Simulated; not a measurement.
**Barriers and T(E) in SiC/BP/TaC**

Is SiC/BP/TaC a contact for electrons or for holes? The semiconductor is SiC zinc blende(111), undoped, with its far face capped by hydrogen, and the metal is TaC rock salt(111), with BP zinc blende(111) between them (whole bilayers). After relaxation the nearest pair at the metal is C–B at 2.46 Å, at a slant. The common net has a side of 3.097 Å, which strains the semiconductor by +0.0 %, the layer between by -3.7 % and the metal by -2.2 %, against typed lattice constants near PBE's. The first steps treat the bulk crystals alone.

Method: PBE DFT, plane waves, PAW files, in the first sound run; inputs show where later runs differ.

## 1. The structure

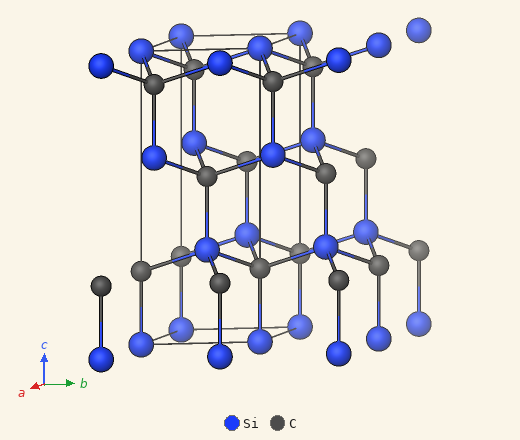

The starting structure, seen slightly off an axis (silicon blue, carbon dark grey). 2×2×1 cells are drawn. Bonds to atoms that aren't drawn are left out. Some periodic images of atoms are drawn too.

As a file:

```cif
data_structure
_symmetry_space_group_name_H-M 'F-43m'
_symmetry_Int_Tables_number 216
_cell_length_a 4.3799
_cell_length_b 4.3799
_cell_length_c 4.3799
_cell_angle_alpha 90.000
_cell_angle_beta 90.000
_cell_angle_gamma 90.000
_cell_volume 84.02
loop_
_atom_site_label
_atom_site_type_symbol
_atom_site_symmetry_multiplicity
_atom_site_Wyckoff_symbol
_atom_site_fract_x
_atom_site_fract_y
_atom_site_fract_z
_atom_site_occupancy
Si1 Si 4 a 0.00000 0.00000 0.00000 1
C1 C 4 c 0.25000 0.25000 0.25000 1
```

## 2. The strained electrode, electrode SiC zinc blende(111)

The electrode is held to the junction's net and relaxed along the normal; its spacing is used for the ideal lead layers.

input.yaml

```yaml
crystal:
  lattice:
    - [3.097, 0.0, 0.0]
    - [-1.5485, 2.6820806755, 0.0]
    - [0.0, 0.0, 7.5866014998]
  atoms:
    - { symbol: Si, position: [0.0, 0.0, 0.0] }
    - { symbol: C, position: [0.0, 0.0, 0.25] }
    - { symbol: Si, position: [0.3333333333, 0.6666666667, 0.3333333333] }
    - { symbol: C, position: [0.3333333333, 0.6666666667, 0.5833333333] }
    - { symbol: Si, position: [0.6666666667, 0.3333333333, 0.6666666667] }
    - { symbol: C, position: [0.6666666667, 0.3333333333, 0.9166666667] }
kpoints:
  mp_grid: { grid: [12, 12, 4] }
scf:
  occupations: { method: fermi_dirac, width: 0.1 }
  max_iter: 150
hamiltonian:
  xc: pbe
relax:
  f_tol: 0.01
  max_steps: 40
  cell: { fix: [a, b, angles] }
```

Launch:

```sh
$ dft run input.yaml --threads 4 --pin off --max-ram 16384MiB --backend cpu --events-out ev --progress --plain --runs-dir out
```

Numbers of over 12 decimals in the logs are rounded to 6 here.

The program printed:

```text
Engine: dft, x86_64-unknown-linux-gnu
Pseudopotentials: kind: paw
Pseudopotential: Si, paw, valence charge 4, recommended cutoff 420 eV (normal), Si.paw
Pseudopotential: C, paw, valence charge 4, recommended cutoff 420 eV (normal), C.paw
Functional definition: PBE
  parameter kappa = 0.804
  parameter beta = 0.066725
  exchange = pbe_x(kappa = kappa, mu = beta*pi^2/3)
  correlation = pbe_c(beta = beta)
Crystal: 6 atoms, lattice volume = 63.017 Å³
Basis set: ecut = 420 eV, 1225 PW (Γ), exchange–correlation on 48×48×108 points (8 copies of the dense FFT grid, shifted against one another)
Bands: 18, of which v1, the nominal top of the filled ones, is band 12 counted from 1 (11 counted from 0)
Symmetry: 18 space group operations
Space group: R3m (ITA 160), of the structure as read, at distance tolerance 4.0e-5 Å
k-points: 69 of 576 (time reversal used)
Non-local potential: Si, projectors of the file, l = 0: 2, l = 1: 2, l = 2: 2
Non-local potential: C, projectors of the file, l = 0: 2, l = 1: 2, l = 2: 1
PAW form: soft (Blöchl's): semilocal exchange-correlation on the pseudo side does not see the compensation charge
PAW one-centre angular grid: Si, 110 points (default); XC on 64 Gauss nodes
PAW one-centre angular grid: C, 110 points (default); XC on 64 Gauss nodes
Initial density: superposition of atomic densities (neutral atoms: chi_scale 0, normalization atom), corrected by the library's trained network
Initial wavefunctions: pseudopotential atomic-orbital guess
Functional: x = pbe(κ = 0.804, μ = 0.219515), c = pbe(β = 0.066725)
SCF iter   1: F=—  HF=-2661.480582 eV  |F-HF|=—  |Δ(HF+E_count)|=         —  Δρ=2.38e-3  dr2=3.80e-3  ethr=1.77e-3  ⟨swp⟩=5.7  Hψ=7146  notcnv=0
preconditioner: auto → none  [insulator: Δε(μ)=1.348 eV  Ē_g=11.854 eV  σ=0.100 eV  W_gap=1.00  n_scr=4 (ndim 8)  ℏωp=22.9 eV  f_vac=0.000  D(μ)=0.00/eV (n_scr^D=0)  ε∞_Penn≈4.7]
SCF iter   2: F=—  HF=-2661.480515 eV  |F-HF|=—  |Δ(HF+E_count)|=   6.75e-5  Δρ=5.54e-4  dr2=5.85e-5  ethr=1.58e-5  ⟨swp⟩=2.3  Hψ=2588  notcnv=0
SCF iter   3: F=—  HF=-2661.480679 eV  |F-HF|=—  |Δ(HF+E_count)|=   1.64e-4  Δρ=2.58e-4  dr2=1.20e-5  ethr=2.44e-7  ⟨swp⟩=2.8  Hψ=1980  notcnv=0
iter 4 did not close the SCF: its close was put off for the readings that it lacked (scf_convergence_deferred on its scf_iter line)
SCF iter   4: F=-2661.480725 eV  HF=-2661.480725 eV  |F-HF|=1.88e-7  |Δ(HF+E_count)|=   4.61e-5  Δρ=1.36e-5  dr2=5.17e-8  ethr=5.01e-8  ⟨swp⟩=2.0  Hψ=1946  notcnv=0
iter 5 did not close the SCF: its close was put off for the readings that it lacked (scf_convergence_deferred on its scf_iter line)
SCF iter   5: F=-2661.480725 eV  HF=-2661.480725 eV  |F-HF|=7.41e-10  |Δ(HF+E_count)|=   2.12e-7  Δρ=1.49e-6  dr2=9.24e-10  ethr=2.16e-10  ⟨swp⟩=2.0  Hψ=1968  notcnv=0
SCF iter   6: F=-2661.480725 eV  HF=-2661.480725 eV  |F-HF|=2.86e-11  |Δ(HF+E_count)|=  8.76e-10  Δρ=2.40e-7  dr2=2.15e-11  ethr=3.85e-12  ⟨swp⟩=1.4  Hψ=3466  notcnv=0
SCF 1 converged in 6 iterations: F = -2661.480725 eV  dr2 = 2.15e-11
  greatest PAW one-centre occupation: 0.643 electrons in one spin orbital (limit 2), on the C atom at site 5 (counted from 0), in its partial waves of l = 0
relax step   1: F+E_penalty+E_count = -2661.48072521 eV  Δ(F+E_penalty+E_count) = +0.000e0 eV  max|allowed force component| = 6.019e-4 eV/Å  Δτ_max = 0.0000 Å  P = -0.028 GPa  Ω = 63.017 Å³  fix = [a, b, alpha, beta, gamma]  reactions: a -0.015, b -0.015 GPa  (6 SCF iters, dr2 threshold 1.00e-7 eV, accepted)
Crystal: 6 atoms, lattice volume = 63.013 Å³
Initial density: handed on by an earlier stage of this run
Initial wavefunctions: those handed on with the density
iter 1 solved again at ethr=1.37e-9 eV; its pass at ethr=3.10e-3 eV (dr2=3.29e-7 eV) is discarded
SCF iter   1: F=—  HF=-2661.480711 eV  |F-HF|=—  |Δ(HF+E_count)|=         —  Δρ=2.20e-5  dr2=3.34e-7  ethr=1.37e-9  ⟨swp⟩=2.6  Hψ=6856  notcnv=0
preconditioner: auto → none  [insulator: Δε(μ)=1.373 eV  Ē_g=11.864 eV  σ=0.100 eV  W_gap=1.00  n_scr=4 (ndim 8)  ℏωp=22.9 eV  f_vac=0.000  D(μ)=0.00/eV (n_scr^D=0)  ε∞_Penn≈4.7]
SCF iter   2: F=—  HF=-2661.480735 eV  |F-HF|=—  |Δ(HF+E_count)|=   2.39e-5  Δρ=5.92e-6  dr2=1.73e-8  ethr=1.37e-9  ⟨swp⟩=2.0  Hψ=2070  notcnv=0
iter 3 did not close the SCF: its close was put off for the readings that it lacked (scf_convergence_deferred on its scf_iter line)
SCF iter   3: F=-2661.480735 eV  HF=-2661.480735 eV  |F-HF|=8.55e-11  |Δ(HF+E_count)|=   4.46e-9  Δρ=1.91e-6  dr2=1.29e-9  ethr=7.19e-11  ⟨swp⟩=2.1  Hψ=2056  notcnv=0
iter 4 did not close the SCF: its close was put off for the readings that it lacked (scf_convergence_deferred on its scf_iter line)
SCF iter   4: F=-2661.480735 eV  HF=-2661.480735 eV  |F-HF|=1.64e-11  |Δ(HF+E_count)|=  4.00e-11  Δρ=3.09e-7  dr2=2.37e-11  ethr=5.39e-12  ⟨swp⟩=2.0  Hψ=2072  notcnv=0
iter 5 did not close the SCF: its close was put off for the readings that it lacked (scf_convergence_deferred on its scf_iter line)
SCF iter   5: F=-2661.480735 eV  HF=-2661.480735 eV  |F-HF|=9.09e-13  |Δ(HF+E_count)|=  1.96e-11  Δρ=2.92e-8  dr2=3.28e-13  ethr=1.00e-12  ⟨swp⟩=1.0  Hψ=1242  notcnv=0
iter 6 did not close the SCF: its close was put off for the readings that it lacked (scf_convergence_deferred on its scf_iter line)
SCF iter   6: F=-2661.480735 eV  HF=-2661.480735 eV  |F-HF|=1.36e-12  |Δ(HF+E_count)|=  1.36e-12  Δρ=5.76e-9  dr2=1.10e-14  ethr=1.00e-12  ⟨swp⟩=1.0  Hψ=1242  notcnv=0
SCF iter   7: F=-2661.480735 eV  HF=-2661.480735 eV  |F-HF|=9.09e-13  |Δ(HF+E_count)|=  4.55e-13  Δρ=1.24e-9  dr2=7.61e-16  ethr=1.00e-12  ⟨swp⟩=1.0  Hψ=2760  notcnv=0
SCF 2 converged in 7 iterations: F = -2661.480735 eV  dr2 = 7.61e-16
relax step   2: F+E_penalty+E_count = -2661.48073472 eV  Δ(F+E_penalty+E_count) = -9.504e-6 eV  max|allowed force component| = 1.022e-3 eV/Å  Δτ_max = 0.0000 Å  P = -0.011 GPa  Ω = 63.013 Å³  energy of the carried Pulay correction = +8.637e-6 eV  fix = [a, b, alpha, beta, gamma]  reactions: a -0.010, b -0.010 GPa  (7 SCF iters, dr2 threshold 7.10e-9 eV, accepted)
Initial wavefunctions: pseudopotential atomic-orbital guess (no wavefunctions were taken with the density)
iter 1 solved again at ethr=7.88e-8 eV; its pass at ethr=3.10e-3 eV (dr2=1.89e-5 eV) is discarded
SCF iter   1: F=—  HF=-2661.480711 eV  |F-HF|=—  |Δ(HF+E_count)|=         —  Δρ=4.10e-6  dr2=4.73e-9  ethr=7.88e-8  ⟨swp⟩=3.0  Hψ=10492  notcnv=0
eigensolver tolerance schedule: the retry pair's looser diagonalisation over-reported the residual by 3999.72 of it (diagonalisation noise at 0.11 of the residual, at the tolerance the schedule requests for it); recorded, not acted on — ethr = c·dr2/N_el stays at c = 1.0e-1
SCF iter   2: F=—  HF=-2661.480735 eV  |F-HF|=—  |Δ(HF+E_count)|=   2.39e-5  Δρ=2.24e-6  dr2=1.79e-9  ethr=1.97e-11  ⟨swp⟩=3.0  Hψ=2814  notcnv=0
SCF iter   3: F=—  HF=-2661.480735 eV  |F-HF|=—  |Δ(HF+E_count)|=  2.12e-10  Δρ=1.44e-6  dr2=6.54e-10  ethr=7.44e-12  ⟨swp⟩=1.0  Hψ=1242  notcnv=0
SCF iter   4: F=—  HF=-2661.480735 eV  |F-HF|=—  |Δ(HF+E_count)|=  4.32e-11  Δρ=9.20e-7  dr2=2.44e-10  ethr=2.72e-12  ⟨swp⟩=1.0  Hψ=1242  notcnv=0
SCF iter   5: F=—  HF=-2661.480735 eV  |F-HF|=—  |Δ(HF+E_count)|=  3.18e-12  Δρ=7.00e-7  dr2=1.37e-10  ethr=1.02e-12  ⟨swp⟩=1.0  Hψ=1242  notcnv=0
SCF iter   6: F=—  HF=-2661.480735 eV  |F-HF|=—  |Δ(HF+E_count)|=  1.36e-12  Δρ=5.38e-7  dr2=8.15e-11  ethr=1.00e-12  ⟨swp⟩=1.0  Hψ=1242  notcnv=0
iter 7 did not close the SCF: its close was put off for the readings that it lacked (scf_convergence_deferred on its scf_iter line)
SCF iter   7: F=-2661.480735 eV  HF=-2661.480735 eV  |F-HF|=3.18e-12  |Δ(HF+E_count)|=  1.82e-12  Δρ=2.87e-7  dr2=2.32e-11  ethr=1.00e-12  ⟨swp⟩=1.0  Hψ=1242  notcnv=0
iter 8 did not close the SCF: its close was put off for the readings that it lacked (scf_convergence_deferred on its scf_iter line)
SCF iter   8: F=-2661.480735 eV  HF=-2661.480735 eV  |F-HF|=1.36e-12  |Δ(HF+E_count)|=  9.09e-13  Δρ=1.05e-7  dr2=3.07e-12  ethr=1.00e-12  ⟨swp⟩=1.0  Hψ=1242  notcnv=0
iter 9 did not close the SCF: its close was put off for the readings that it lacked (scf_convergence_deferred on its scf_iter line)
SCF iter   9: F=-2661.480735 eV  HF=-2661.480735 eV  |F-HF|=9.09e-13  |Δ(HF+E_count)|=  9.09e-13  Δρ=3.65e-8  dr2=3.66e-13  ethr=1.00e-12  ⟨swp⟩=1.0  Hψ=1242  notcnv=0
iter 10 did not close the SCF: its close was put off for the readings that it lacked (scf_convergence_deferred on its scf_iter line)
SCF iter  10: F=-2661.480735 eV  HF=-2661.480735 eV  |F-HF|=1.82e-12  |Δ(HF+E_count)|=  1.82e-12  Δρ=3.81e-10  dr2=8.70e-17  ethr=1.00e-12  ⟨swp⟩=1.0  Hψ=1242  notcnv=0
SCF iter  11: F=-2661.480735 eV  HF=-2661.480735 eV  |F-HF|=2.27e-12  |Δ(HF+E_count)|=  2.73e-12  Δρ=4.02e-10  dr2=8.27e-17  ethr=1.00e-12  ⟨swp⟩=1.0  Hψ=2766  notcnv=0
SCF 3 converged in 11 iterations: F = -2661.480735 eV  dr2 = 8.27e-17
relax step   3: F+E_penalty+E_count = -2661.48073472 eV  Δ(F+E_penalty+E_count) = -4.547e-13 eV  max|allowed force component| = 1.022e-3 eV/Å  Δτ_max = 0.0000 Å  P = -0.012 GPa  Ω = 63.013 Å³  fix = [a, b, alpha, beta, gamma]  reactions: a -0.011, b -0.011 GPa  stress off target by 1.37e-2 GPa on what of the cell is left free  SCF on the basis re-selected at this cell (its energy is not comparable with the rows above)  (11 SCF iters)
basis re-selected at this cell: Δ(F+E_penalty+E_count) = -4.547e-13 eV, ΔP = -0.000 GPa vs the last step (what re-selecting the basis moved, of the pressure what is left beyond the Pulay correction that the steps carried, after the strain that the cell walked since its last selection, with what the two solves' SCF thresholds leave and, on support functions, any second-order correction that the steps lacked; it is no  [...]
SCF converged after 11 iterations
Free energy (F): -2661.480735 eV
Harris-Foulkes:  -2661.480735 eV  (|F-HF|=2.27e-12)
Internal energy: -2661.480680 eV  (E = F + TS)
E sigma→0 (E₀):  -2661.480708 eV
Entropy (-TS):   -0.000054 eV (-0.009 meV/atom)
Fermi energy:    10.071551 eV
--- Per-component energies (eV) ---
  E_band       = 82.509951
  E_kinetic    = 404.742827
  E_local      = -315.956988  (includes V_loc(G=0)·N_el)
  E_nonlocal   = 154.990211
  E_hartree    = 96.611039
  E_xc         = -315.708293
  E_vxc        = -327.066085  (∫ρ·V_xc dr)
  E_paw        = -1836.062422  (= ΣΔE_a)
  E_vpaw       = -27.422126  (= ΣTr[D̂ρ^β])
  E_aug_tail   = 0.000034  (compensation charges beyond the density's cutoff)
  E_ewald      = -850.097088
  E_smearing   = -0.000054  (= −TS)
  E_closure    = -0.000000  (closes the sum)
  Σ components = -2661.480735   (vs F -2661.480735, Δ=0.00e0)
--- Forces (eV/Å), atoms counted from 1 ---
  atom   1  Si    -0.00000000    -0.00000000     0.00102225
  atom   2  C      0.00000000     0.00000000    -0.00102213
  atom   3  Si     0.00000000    -0.00000000     0.00102225
  atom   4  C      0.00000000     0.00000000    -0.00102213
  atom   5  Si    -0.00000000    -0.00000000     0.00102225
  atom   6  C      0.00000000     0.00000000    -0.00102213
  max |Σ_I F_I| component: 3.53e-7 eV/Å
--- Stress (GPa, compression-positive) ---
       -0.010601      -0.000000       0.000000
       -0.000000      -0.010601       0.000000
        0.000000       0.000000      -0.013740
  P = ⅓ Tr σ = -0.0116 GPa (-0.116 kbar)
--- Relaxed structure (2 steps of the walk, 2 accepted, 1 SCFs on fresh bases) ---
  F+E_penalty+E_count = -2661.48073472 eV   max|allowed force component| = 1.022e-3 eV/Å   (the final SCF, on the basis selected at the relaxed cell)
  cell:  # Å, volume = 63.0125 Å³
    - [3.097000, 0, 0]
    - [-1.548500, 2.682081, 0]
    - [0, 0, 7.586017]
  atoms:
    - { symbol: Si, position: [0, 0, -3.8737420140314935e-6] }
    - { symbol: C, position: [0, 0, 0.250004] }
    - { symbol: Si, position: [0.333333, 0.666667, 0.333329] }
    - { symbol: C, position: [0.333333, 0.666667, 0.583337] }
    - { symbol: Si, position: [0.666667, 0.333333, 0.666663] }
    - { symbol: C, position: [0.666667, 0.333333, 0.916671] }
```

Wall time 3.8 s (4 threads of Intel Xeon Platinum 8488C (Sapphire Rapids), shared host); peak memory 0.49 GiB.

Little changed from the start: no atom moved by 0.005 Å and no cell edge by 0.1 %.

Numbers from this step:

| Quantity | Value |
| --- | --- |
| free energy | -2661.4807 eV |
| Fermi energy | 10.07 eV |
| pressure | -0.01165 GPa |

## 3. The strained electrode, electrode TaC rock salt(111)

System of this step: TaC. The structure is trigonal, space group R-3m (No. 166). Conventional cell: a = 3.097 Å, b = 3.097 Å, c = 7.881 Å, α = 90.00°, β = 90.00°, γ = 120.00°. Nearest to Ta lie 6 C at 2.22 Å. C has 6 Ta at 2.22 Å nearest. Farther neighbours are not listed.

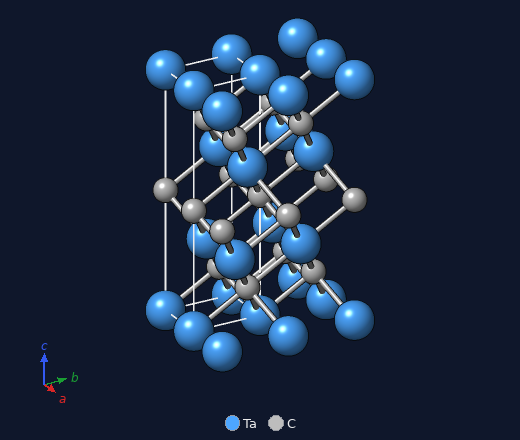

The cell of this step (tantalum blue, carbon light grey). Bonds to atoms that aren't drawn are left out. 2×2×1 cells are drawn. Some periodic images of atoms are drawn too.

The electrode is held to the junction's net and relaxed along the normal; its spacing is used for the ideal lead layers.

input.yaml, the sections that differ from step 2:

```yaml
crystal:
  lattice:
    - [3.097, 0.0, 0.0]
    - [-1.5485, 2.6820806755, 0.0]
    - [0.0, 0.0, 7.8810501371]
  atoms:
    - { symbol: Ta, position: [0.0, 0.0, 0.0] }
    - { symbol: C, position: [0.3333333333, 0.6666666667, 0.1666666667] }
    - { symbol: Ta, position: [0.6666666667, 0.3333333333, 0.3333333333] }
    - { symbol: C, position: [0.0, 0.0, 0.5] }
    - { symbol: Ta, position: [0.3333333333, 0.6666666667, 0.6666666667] }
    - { symbol: C, position: [0.6666666667, 0.3333333333, 0.8333333333] }
# kpoints, scf, hamiltonian, relax: as in step 2
```

The program printed:

```text
[...]
Crystal: 6 atoms, lattice volume = 65.463 Å³
Basis set: ecut = 420 eV, 1263 PW (Γ), exchange–correlation on 48×48×108 points (8 copies of the dense FFT grid, shifted against one another)
Bands: 32, of which v1, the nominal top of the filled ones, is band 26 counted from 1 (25 counted from 0)
Symmetry: 36 space group operations
[...]
k-points: 69 of 576
[...]
SCF iter   1: F=—  HF=-30553.066335 eV  |F-HF|=—  |Δ(HF+E_count)|=         —  Δρ=1.98e-3  dr2=1.59e-3  ethr=1.77e-3  ⟨swp⟩=5.3  Hψ=8981  notcnv=0
[...]
SCF iter   6: F=-30553.066419 eV  HF=-30553.066419 eV  |F-HF|=5.38e-10  |Δ(HF+E_count)|=   1.84e-9  Δρ=2.36e-6  dr2=2.33e-9  ethr=1.95e-10  ⟨swp⟩=2.9  Hψ=7531  notcnv=0
SCF 1 converged in 6 iterations: F = -30553.066419 eV  dr2 = 2.33e-9
[...]
relax step   1: F+E_penalty+E_count = -30553.06641936 eV  Δ(F+E_penalty+E_count) = +0.000e0 eV  max|allowed force component| = 8.830e-27 eV/Å  Δτ_max = 0.0000 Å  P = +9.322 GPa  Ω = 65.463 Å³  fix = [a, b, alpha, beta, gamma]  reactions: a +14.243, b +14.243 GPa  (6 SCF iters, dr2 threshold 1.00e-7 eV, accepted)
Crystal: 6 atoms, lattice volume = 65.354 Å³
[...]
SCF iter   4: F=-30553.066641 eV  HF=-30553.066641 eV  |F-HF|=9.79e-10  |Δ(HF+E_count)|=   2.00e-7  Δρ=5.19e-6  dr2=1.36e-8  ethr=1.18e-9  ⟨swp⟩=4.0  Hψ=6996  notcnv=0
SCF 2 converged in 4 iterations: F = -30553.066641 eV  dr2 = 1.36e-8
relax step   2: F+E_penalty+E_count = -30553.06664083 eV  Δ(F+E_penalty+E_count) = -2.215e-4 eV  max|allowed force component| = 2.860e-26 eV/Å  Δτ_max = 0.0000 Å  P = +9.923 GPa  Ω = 65.354 Å³  energy of the carried Pulay correction = +2.106e-4 eV  fix = [a, b, alpha, beta, gamma]  reactions: a +14.639, b +14.639 GPa  (4 SCF iters, dr2 threshold 6.00e-7 eV, accepted)
Crystal: 6 atoms, lattice volume = 65.407 Å³
[...]
SCF iter   3: F=-30553.066619 eV  HF=-30553.066619 eV  |F-HF|=7.07e-8  |Δ(HF+E_count)|=   3.88e-7  Δρ=1.77e-5  dr2=1.67e-7  ethr=1.18e-9  ⟨swp⟩=4.3  Hψ=7016  notcnv=0
SCF 3 converged in 3 iterations: F = -30553.066619 eV  dr2 = 1.67e-7
relax step   3: F+E_penalty+E_count = -30553.06661938 eV  Δ(F+E_penalty+E_count) = +2.145e-5 eV  max|allowed force component| = 1.315e-26 eV/Å  Δτ_max = 0.0000 Å  P = +9.631 GPa  Ω = 65.407 Å³  energy of the carried Pulay correction = +1.085e-4 eV  fix = [a, b, alpha, beta, gamma]  reactions: a +14.447, b +14.447 GPa  (3 SCF iters, dr2 threshold 6.00e-7 eV, accepted)
[...]
SCF iter   4: F=-30553.066508 eV  HF=-30553.066508 eV  |F-HF|=0.00e0  |Δ(HF+E_count)|=  1.38e-10  Δρ=2.33e-7  dr2=2.60e-11  ethr=1.00e-12  ⟨swp⟩=4.8  Hψ=7613  notcnv=0
SCF 4 converged in 4 iterations: F = -30553.066508 eV  dr2 = 2.60e-11
relax step   4: F+E_penalty+E_count = -30553.06650755 eV  Δ(F+E_penalty+E_count) = +1.118e-4 eV  max|allowed force component| = 6.758e-28 eV/Å  Δτ_max = 0.0000 Å  P = +9.629 GPa  Ω = 65.407 Å³  fix = [a, b, alpha, beta, gamma]  reactions: a +14.445, b +14.445 GPa  stress off target by 5.01e-3 GPa on what of the cell is left free  SCF on the basis re-selected at this cell (its energy is not comparable with the rows above)  (4 SCF iters)
basis re-selected at this cell: Δ(F+E_penalty+E_count) = +1.118e-4 eV, ΔP = -0.003 GPa vs the last step (what re-selecting the basis moved, of the pressure what is left beyond the Pulay correction that the steps carried, after the strain that the cell walked since its last selection, with what the two solves' SCF thresholds leave and, on support functions, any second-order correction that the steps lacked; it is no m [...]
SCF converged after 4 iterations
Free energy (F): -30553.066508 eV
[...]
Internal energy: -30553.006641 eV  (E = F + TS)
E sigma→0 (E₀):  -30553.036574 eV
Entropy (-TS):   -0.059866 eV (-9.978 meV/atom)
Fermi energy:    20.313219 eV
[...]
--- Stress (GPa, compression-positive) ---
       14.445397       0.000000       0.000000
        0.000000      14.445397      -0.000000
        0.000000      -0.000000      -0.005007
  P = ⅓ Tr σ = 9.6286 GPa (96.286 kbar)
--- Relaxed structure (3 steps of the walk, 3 accepted, 1 SCFs on fresh bases) ---
[...]
cell:  # Å, volume = 65.4070 Å³
    - [3.097000, 0, 0]
    - [-1.548500, 2.682081, 0]
    - [0, 0, 7.874284]
  atoms:
    - { symbol: Ta, position: [0, 0, 0] }
    - { symbol: C, position: [0.333333, 0.666667, 0.166667] }
    - { symbol: Ta, position: [0.666667, 0.333333, 0.333333] }
    - { symbol: C, position: [0, 0, 0.5] }
    - { symbol: Ta, position: [0.333333, 0.666667, 0.666667] }
    - { symbol: C, position: [0.666667, 0.333333, 0.833333] }
```

The job ended after 3.8 s (4 threads; peak memory 0.51 GiB; 14 s of CPU time).

Little changed from the start: no atom moved by 0.005 Å and no cell edge by 0.1 %.

Numbers from this step:

```yaml
free_energy: -30553.0665 eV
fermi_energy: 20.31 eV
pressure: 9.629 GPa
```

[end of part 1 of 5]

[Logs are printed without paths, hosts, clocks, repeated set-up lines and the standing remarks that a program may print on its own settings, such as how far it seeks lower states.]

[Hosts, paths, dates, database ids (printed as entryN), source tags and the programs' standing remarks are cut or masked in the printed files.]
